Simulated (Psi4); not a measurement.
# A workflow on GaBH3ClO (SMILES O[B](Cl)[GaH2])

Aim: a structure relaxation (singlet GaBH3ClO, PBE0/def2-SVPD), then the energy (doublet GaBH3ClO+, UPBE0/def2-SVPD), then a structure relaxation (doublet GaBH3ClO+, UPBE0/def2-SVPD), then the energy (doublet GaBH3ClO−, UPBE0/def2-SVPD), then a structure relaxation (doublet GaBH3ClO−, UPBE0/def2-SVPD) of BClGaH3O. 

The results are computed with Psi4 1.11.

### Step 1. The system as given

GaBH3ClO has 7 atoms, charge 0, and is taken as a singlet. As SMILES, `O[B](Cl)[GaH2]`. The coordinates come from a PBE0-D4/def2-TZVP relaxation. This is one conformer, not always the lowest. The run starts from this shape.

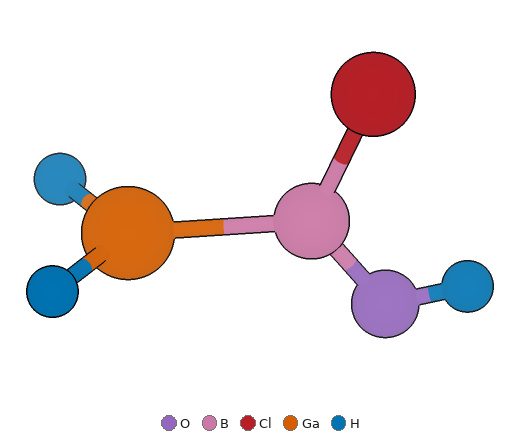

The structure, seen from a chosen angle (oxygen purple, boron pink, chlorine red, gallium orange, hydrogen blue).

### Step 2. A geometry optimisation at PBE0/def2-SVPD (density fitting) (run 1)

Contents of bclgah3o.in:

```
memory 1.6 GB

molecule system {
  0 1
  O     -1.59776344    -2.32266238     1.75196509
  B     -0.06028226    -1.25647890     0.03382610
  Cl     1.69886379    -3.28094250    -2.02295182
  Ga     0.38248057     2.65733288    -0.36055974
  H     -1.60796796    -4.14662604     1.71190290
  H     -1.30636767     4.21881357    -2.24140416
  H      2.49065903     4.13075234     1.12722163
  units bohr
  symmetry c1
}

set {
  reference rks
}

e_tot, wfn = opt("pbe0/def2-SVPD", return_wfn=True)
print_variables()
```

The run is started by

```console
$ psi4 bclgah3o.in bclgah3o.out -n 1
```

bclgah3o.out:

```text
[...]
  Running in c1 symmetry.
[...]
  Nuclear repulsion =  275.852652696018652
[...]
  Multiplicity = 1
[...]
  Nalpha       = 32
  Nbeta        = 32
[...]
    Number of basis functions: 132
[...]
   @DF-RKS iter   1: -2484.03333123059247   -1.63752e+00   2.00651e-02 DIIS/ADIIS
[...]
   @DF-RKS iter   7: -2486.02836228210572   -1.27329e-11   1.89574e-09 DIIS
[...]
  @DF-RKS Final Energy: -2486.02836228210572
   => Energetics <=
    Nuclear Repulsion Energy =            275.1064080313038858
    One-Electron Energy =               -4005.6046059362411143
    Two-Electron Energy =                1332.4753827379606719
    DFT Exchange-Correlation Energy =     -88.0055471151290192
    Empirical Dispersion Energy =           0.0000000000000000
    VV10 Nonlocal Energy =                  0.0000000000000000
    Total Energy =                      -2486.0283622821052631
[...]
  -Total Gradient:
     Atom            X                  Y                   Z
    ------   -----------------  -----------------  -----------------
       1        0.000007477881     0.000022966318     0.000043097968
       2        0.000004119537    -0.000042628549    -0.000122122489
       3       -0.000002151837    -0.000019582609     0.000033778835
       4       -0.000028410148    -0.000031842478     0.000075663207
       5       -0.000025638894    -0.000012739439     0.000021334360
       6        0.000001262777     0.000007280900     0.000009364226
       7       -0.000008716901     0.000021606144    -0.000003938552
[...]
```

The script printed:

```text
Optimizer: Optimization complete!
```

Run time: 41 s. Hardware: 1 thread of AMD EPYC 9R45 (Zen 5), shared host; peak memory 0.86 GiB.

The path in brief:

| step | energy from the first frame kept (eV) | largest force (eV/Å) |
| --- | --- | --- |
| 0 | 0.0000 | 0.2150 |
| 1 | 0.0012 | 0.1637 |
| 2 | 0.0051 | 0.3218 |
| 3 | -0.0001 | 0.1219 |
| 4 | -0.0015 | 0.0109 |
| 5 | -0.0015 | 0.0067 |

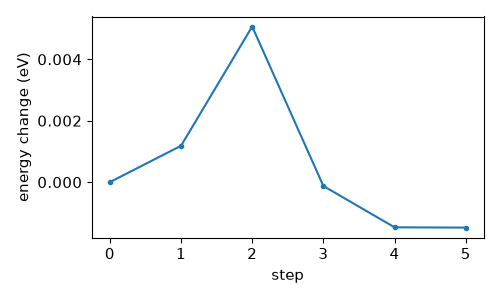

Energy along the run.

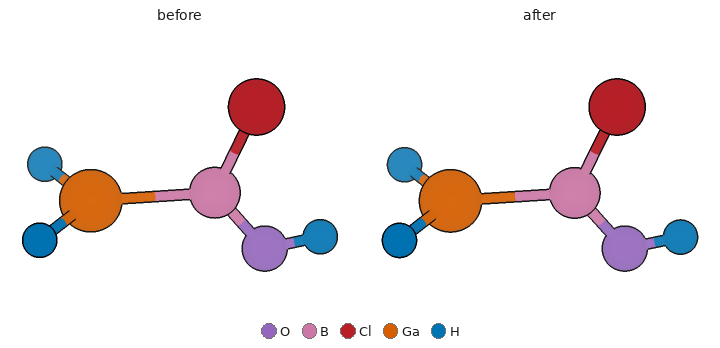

Before and after, at one scale.

After the run. Bond lengths: O1–B2 1.344 Å, B2–Cl3 1.800 Å, B2–Ga4 2.098 Å, O1–H5 0.966 Å, Ga4–H6 1.572 Å, Ga4–H7 1.572 Å. Angles: O1–B2–Cl3 117.9°, O1–B2–Ga4 123.7°, Cl3–B2–Ga4 118.5°, B2–O1–H5 114.7°, B2–Ga4–H6 121.3°, B2–Ga4–H7 121.3°, H6–Ga4–H7 117.4°.

### Step 3. The doublet cation: the energy at UPBE0/def2-SVPD (density fitting) (run 2)

Contents of job.py:

```python
import psi4

psi4.set_memory('1600 MB')
psi4.set_num_threads(1)
psi4.core.set_output_file('bclgah3o.out', False)

molecule = psi4.geometry("""
1 2
O     -1.60138415    -2.32634924     1.74877712
B     -0.06466832    -1.25118200     0.03615613
Cl     1.70469548    -3.30096604    -2.02107721
Ga     0.38138075     2.66725205    -0.36138555
H     -1.61862601    -4.15125397     1.71919535
H     -1.31615078     4.23139537    -2.23224843
H      2.48938914     4.13980790     1.12725754
units bohr
symmetry c1
""")

options = {'reference': 'uks'}
psi4.set_options(options)

e_tot = psi4.energy("pbe0/def2-SVPD")
print(f'pbe0/def2-SVPD energy: {e_tot:.10f} Eh')
```

The run is started by

```console
$ python job.py
```

bclgah3o.out:

```text
[...]
  Running in c1 symmetry.
[...]
  Nuclear repulsion =  275.106424584654974
[...]
  Multiplicity = 2
[...]
  Nalpha       = 32
  Nbeta        = 31
[...]
    Number of basis functions: 132
[...]
   @DF-UKS iter   1: -2483.58479932952469   -1.20151e+00   2.01138e-02 DIIS/ADIIS
[...]
   @DF-UKS iter  13: -2485.66824230541170   -1.07587e-07   5.23407e-07 DIIS
[...]
   @S^2 Observed:                7.556951089E-01
[...]
  @DF-UKS Final Energy: -2485.66824230541170
   => Energetics <=
    Nuclear Repulsion Energy =            275.1064245846549738
    One-Electron Energy =               -3990.5062449264978568
    Two-Electron Energy =                1317.4909127858925331
    DFT Exchange-Correlation Energy =     -87.7593347494613738
    Empirical Dispersion Energy =           0.0000000000000000
    VV10 Nonlocal Energy =                  0.0000000000000000
    Total Energy =                      -2485.6682423054116953
[...]
 Multipole Moments:
 ------------------------------------------------------------------------------------
     Multipole            Electronic (a.u.)      Nuclear  (a.u.)        Total (a.u.)
 ------------------------------------------------------------------------------------
 L = 1.  Multiply by 2.5417464519 to convert [e a0] to [Debye]
 Dipole X            :          0.8305333           -1.0315926           -0.2010593
 Dipole Y            :          4.2481591           -4.4387494           -0.1905904
 Dipole Z            :         -0.8276466            1.0489303            0.2212837
 Magnitude           :                                                    0.3545645
[...]
```

On the terminal:

```text
pbe0/def2-SVPD energy: -2485.6682423054 Eh
```

It took 13 s on 1 thread of AMD EPYC 9R45 (Zen 5), shared host; peak memory 0.77 GiB.

### Step 4. The doublet cation: a structure relaxation at UPBE0/def2-SVPD (density fitting) (run 3)

Contents of input.dat:

```
memory 1600 mb

molecule {
  1 2
  O
  B 1 R2
  Cl 2 R3 1 A3
  Ga 2 R4 1 A4 3 D4
  H 1 R5 2 A5 3 D5
  H 4 R6 2 A6 1 D6
  H 4 R7 6 A7 2 D7

  R2 = 1.344001
  R3 = 1.79955
  A3 = 117.87685
  R4 = 2.097514
  A4 = 123.65634
  D4 = -179.93148
  R5 = 0.965868
  A5 = 114.71097
  D5 = -0.03989
  R6 = 1.572314
  A6 = 121.28337
  D6 = -91.1255
  R7 = 1.572305
  A7 = 117.38113
  D7 = 177.88595
  symmetry c1
}

set globals {
  reference    uks
  geom_maxiter 50
}

e_tot, wfn = optimize('pbe0/def2-SVPD', return_wfn=True)
```

The run is started by

```console
$ psi4 -n 1 input.dat output.dat
```

output.dat:

```text
[...]
  Running in c1 symmetry.
[...]
  Nuclear repulsion =  275.106411235211112
[...]
  Multiplicity = 2
[...]
  Nalpha       = 32
  Nbeta        = 31
[...]
    Number of basis functions: 132
[...]
   @DF-UKS iter   1: -2483.58479923971572   -1.20151e+00   2.01138e-02 DIIS/ADIIS
[...]
   @DF-UKS iter   7: -2485.70482151638407   -1.31877e-11   9.55140e-09 DIIS
[...]
   @S^2 Observed:                7.528836615E-01
[...]
  @DF-UKS Final Energy: -2485.70482151638407
   => Energetics <=
    Nuclear Repulsion Energy =            271.4570579741914571
    One-Electron Energy =               -3983.8553306650583181
    Two-Electron Energy =                1314.4795420145599110
    DFT Exchange-Correlation Energy =     -87.7860908400770654
    Empirical Dispersion Energy =           0.0000000000000000
    VV10 Nonlocal Energy =                  0.0000000000000000
    Total Energy =                      -2485.7048215163840723
[...]
  -Total Gradient:
     Atom            X                  Y                   Z
    ------   -----------------  -----------------  -----------------
       1        0.000022801336     0.000183039484    -0.000118220204
       2       -0.000052268246    -0.000144586310     0.000197630352
       3        0.000017973361    -0.000003616086    -0.000026772247
       4        0.000004358232     0.000048973195    -0.000061513030
       5        0.000000438103    -0.000054462563     0.000044272071
       6        0.000007083959    -0.000011808111    -0.000004287293
       7       -0.000000357933    -0.000015891936    -0.000007783113
[...]
```

The script printed:

```text
Optimizer: Optimization complete!
```

Run time: 2.1 min. Hardware: 1 thread of AMD EPYC 9R45 (Zen 5), shared host; peak memory 0.9 GiB.

The path in brief:

| step | energy from the first frame kept (eV) | largest force (eV/Å) |
| --- | --- | --- |
| 0 | 0.0000 | 4.8515 |
| 1 | -0.5891 | 2.4178 |
| 2 | -0.9271 | 0.8096 |
| 3 | -0.8967 | 0.8273 |
| 4 | -0.9711 | 0.4795 |
| 5 | -0.9915 | 0.1267 |
| 6 | -0.9942 | 0.0604 |
| 7 | -0.9953 | 0.0305 |
| 8 | -0.9953 | 0.0101 |
| 9 | -0.9954 | 0.0116 |
| 10 | -0.9954 | 0.0129 |

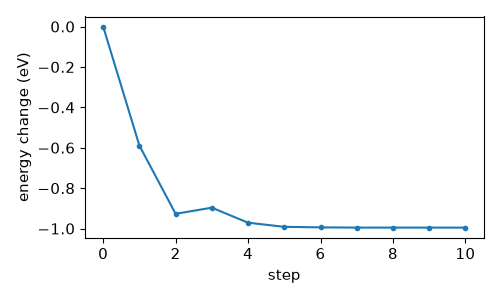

Energy along the run.

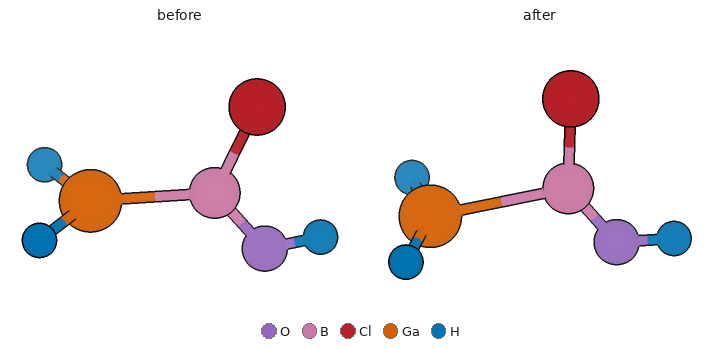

Before and after, at one scale.

After the run. Bond lengths: O1–B2 1.298 Å, B2–Cl3 1.710 Å, B2–Ga4 2.390 Å, O1–H5 0.970 Å, Ga4–H6 1.544 Å, Ga4–H7 1.544 Å. Angles: O1–B2–Cl3 139.8°, O1–B2–Ga4 114.8°, Cl3–B2–Ga4 105.4°, B2–O1–H5 123.7°, B2–Ga4–H6 103.8°, B2–Ga4–H7 103.8°, H6–Ga4–H7 152.5°.

### Step 5. The doublet anion: the energy at UPBE0/def2-SVPD (density fitting) (run 4)

Contents of bclgah3o.xyz:

```xyz
7
BClGaH3O
O     -0.847416    -1.231051     0.925413
B     -0.034221    -0.662097     0.019133
Cl     0.902086    -1.746796    -1.069508
Ga     0.201818     1.411449    -0.191237
H     -0.856540    -2.196749     0.909759
H     -0.696477     2.239158    -1.181255
H      1.317328     2.190692     0.596519
```

Contents of bclgah3o.py:

```python
import psi4

psi4.set_memory('1600 MB')
psi4.set_num_threads(1)
psi4.set_output_file('run.log', False)

with open('bclgah3o.xyz') as f:
    atoms = ''.join(f.readlines()[2:])
geom = psi4.geometry('-1 2\n' + atoms + 'symmetry c1')

psi4.set_options({
    'reference': 'uks',
})

e_tot, wfn = psi4.energy('pbe0/def2-SVPD', molecule=geom, return_wfn=True)
print(f'pbe0/def2-SVPD energy: {e_tot:.10f} Eh')
```

The run is started by

```console
$ python bclgah3o.py
```

run.log:

```text
[...]
  Running in c1 symmetry.
[...]
  Nuclear repulsion =  275.106424540105195
[...]
  Multiplicity = 2
[...]
  Nalpha       = 33
  Nbeta        = 32
[...]
    Number of basis functions: 132
[...]
   @DF-UKS iter   1: -2483.67046539760895   -1.28718e+00   2.06955e-02 DIIS/ADIIS
[...]
   @DF-UKS iter  12: -2486.03400744197597   -1.48860e-07   7.86401e-07 DIIS
[...]
   @S^2 Observed:                7.541556729E-01
[...]
  @DF-UKS Final Energy: -2486.03400744197597
   => Energetics <=
    Nuclear Repulsion Energy =            275.1064245401051949
    One-Electron Energy =               -4018.2032262818129311
    Two-Electron Energy =                1345.2124995239946657
    DFT Exchange-Correlation Energy =     -88.1497052242629593
    Empirical Dispersion Energy =           0.0000000000000000
    VV10 Nonlocal Energy =                  0.0000000000000000
    Total Energy =                      -2486.0340074419759731
[...]
 Multipole Moments:
 ------------------------------------------------------------------------------------
     Multipole            Electronic (a.u.)      Nuclear  (a.u.)        Total (a.u.)
 ------------------------------------------------------------------------------------
 L = 1.  Multiply by 2.5417464519 to convert [e a0] to [Debye]
 Dipole X            :          0.9728271           -1.0315926           -0.0587655
 Dipole Y            :          2.2844443           -4.4387494           -2.1543052
 Dipole Z            :         -1.0407118            1.0489303            0.0082184
 Magnitude           :                                                    2.1551222
[...]
```

The script printed:

```text
pbe0/def2-SVPD energy: -2486.0340074420 Eh
```

Run time: 12 s. Hardware: 1 thread of AMD EPYC 9R45 (Zen 5), shared host; peak memory 0.77 GiB.

### Step 6. The doublet anion: a structure relaxation at UPBE0/def2-SVPD (density fitting) (run 5)

Contents of calc.in:

```
memory 1600 mb

molecule {
  -1 2
  O     -1.60138415    -2.32634924     1.74877712
  B     -0.06466832    -1.25118200     0.03615613
  Cl     1.70469548    -3.30096604    -2.02107721
  Ga     0.38138075     2.66725205    -0.36138555
  H     -1.61862601    -4.15125397     1.71919535
  H     -1.31615078     4.23139537    -2.23224843
  H      2.48938914     4.13980790     1.12725754
  units au
  symmetry c1
}

set {
  basis def2-SVPD
  reference uks
  geom_maxiter 50
}

E = optimize('pbe0')
print_variables()
```

The run is started by

```console
$ psi4 -n 1 calc.in calc.out
```

calc.out:

```text
[...]
  Running in c1 symmetry.
[...]
  Nuclear repulsion =  275.106424584654974
[...]
  Multiplicity = 2
[...]
  Nalpha       = 33
  Nbeta        = 32
[...]
    Number of basis functions: 132
[...]
   @DF-UKS iter   1: -2483.67046654347678   -1.28718e+00   2.06955e-02 ADIIS/DIIS
[...]
   @DF-UKS iter   8: -2486.05948868995893   -1.36424e-12   5.15615e-09 DIIS
[...]
   @S^2 Observed:                7.535161749E-01
[...]
  @DF-UKS Final Energy: -2486.05948868995893
   => Energetics <=
    Nuclear Repulsion Energy =            272.4686957486838423
    One-Electron Energy =               -4013.3396117825086549
    Two-Electron Energy =                1342.9582781747380977
    DFT Exchange-Correlation Energy =     -88.1468508308720118
    Empirical Dispersion Energy =           0.0000000000000000
    VV10 Nonlocal Energy =                  0.0000000000000000
    Total Energy =                      -2486.0594886899589255
[...]
  -Total Gradient:
     Atom            X                  Y                   Z
    ------   -----------------  -----------------  -----------------
       1       -0.000004100445    -0.000008917168    -0.000019311574
       2        0.000121785758    -0.000068437748    -0.000024366943
       3       -0.000029901248     0.000028833599    -0.000000279388
       4       -0.000123389547     0.000021135301     0.000031426292
       5        0.000005039250     0.000019408030     0.000020841785
       6        0.000001490457     0.000002255326    -0.000001096811
       7        0.000038898052     0.000008281131    -0.000009455828
[...]
```

On the terminal:

```text
Optimizer: Optimization complete!
```

Wall time 6.1 min (1 thread of AMD EPYC 9R45 (Zen 5), shared host); peak memory 0.9 GiB.

Steps, from the record of the run:

| step | energy from the first frame kept (eV) | largest force (eV/Å) |
| --- | --- | --- |
| 0 | 0.0000 | 1.5918 |
| 2 | -0.2421 | 1.0603 |
| 4 | -0.0231 | 1.3872 |
| 6 | -0.2826 | 0.2228 |
| 8 | -0.2882 | 0.0901 |
| 10 | 0.8433 | 4.6074 |
| 12 | -0.2841 | 0.5495 |
| 14 | -0.3328 | 0.7312 |
| 16 | 0.0396 | 6.6019 |
| 18 | -0.4275 | 1.5821 |
| 20 | -0.6626 | 0.4372 |
| 22 | -0.5649 | 1.1080 |
| 24 | -0.6912 | 0.1421 |
| 26 | -0.6933 | 0.0254 |
| 28 | -0.6934 | 0.0073 |

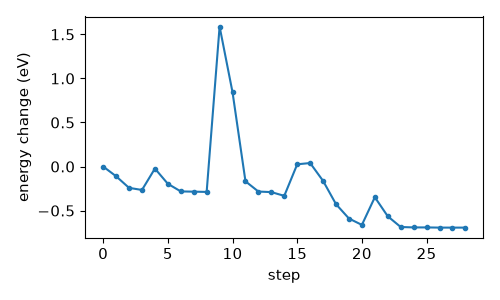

Energy along the run.

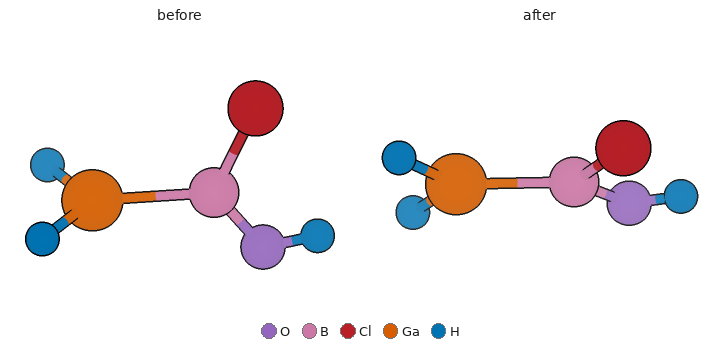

Before and after, at one scale.

After the run. Bond lengths: O1–B2 1.386 Å, B2–Cl3 1.889 Å, B2–Ga4 2.031 Å, O1–H5 0.962 Å, Ga4–H6 1.598 Å, Ga4–H7 1.594 Å. Angles: O1–B2–Cl3 110.2°, O1–B2–Ga4 128.1°, Cl3–B2–Ga4 121.6°, B2–O1–H5 110.5°, B2–Ga4–H6 122.6°, B2–Ga4–H7 123.0°, H6–Ga4–H7 114.4°.

### Step 7. What came out

```
                                                               quantity           value
                         run 1, PBE0/def2-SVPD: total energy at the end  -2486.02836 Eh
                                   run 1, PBE0/def2-SVPD: dipole moment          1.36 D
                                     run 1, PBE0/def2-SVPD: HOMO energy        -7.73 eV
                                     run 1, PBE0/def2-SVPD: LUMO energy        -1.79 eV
                                   run 1, PBE0/def2-SVPD: HOMO–LUMO gap         5.95 eV
                                    doublet cation, run 2: total energy  -2485.66824 Eh
              doublet cation, run 2: HOMO energy (highest over α and β)       -14.12 eV
               doublet cation, run 2: LUMO energy (lowest over α and β)       -11.84 eV
                                            doublet cation, run 2: ⟨S²⟩           0.756
                         doublet cation, run 3: total energy at the end  -2485.70482 Eh
              doublet cation, run 3: HOMO energy (highest over α and β)       -12.82 eV
               doublet cation, run 3: LUMO energy (lowest over α and β)        -9.49 eV
                                            doublet cation, run 3: ⟨S²⟩           0.753
                                     doublet anion, run 4: total energy  -2486.03401 Eh
               doublet anion, run 4: HOMO energy (highest over α and β)         1.54 eV
                doublet anion, run 4: LUMO energy (lowest over α and β)         3.21 eV
                                             doublet anion, run 4: ⟨S²⟩           0.754
                          doublet anion, run 5: total energy at the end  -2486.05949 Eh
               doublet anion, run 5: HOMO energy (highest over α and β)         0.60 eV
                doublet anion, run 5: LUMO energy (lowest over α and β)         3.10 eV
                                             doublet anion, run 5: ⟨S²⟩           0.754
 adiabatic electron affinity (to the doublet anion, no zero-point term)        0.847 eV
adiabatic ionisation energy (to the doublet cation, no zero-point term)        8.804 eV
```

The adiabatic electron affinity (to the doublet anion, no zero-point term) is 0.85 eV (19.5 kcal/mol). The adiabatic ionisation energy (to the doublet cation, no zero-point term) is 8.80 eV (203 kcal/mol). The optimisation (run 1, PBE0/def2-SVPD) took 6 steps and changed the energy by -0.001 eV. The optimisation (doublet cation, run 3) took 11 steps and changed the energy by -0.995 eV. The HOMO (doublet anion, run 4) lies at positive energy, 1.54 eV; only total energies tell whether the electron is bound. The optimisation (doublet anion, run 5) took 29 steps and changed the energy by -0.693 eV.
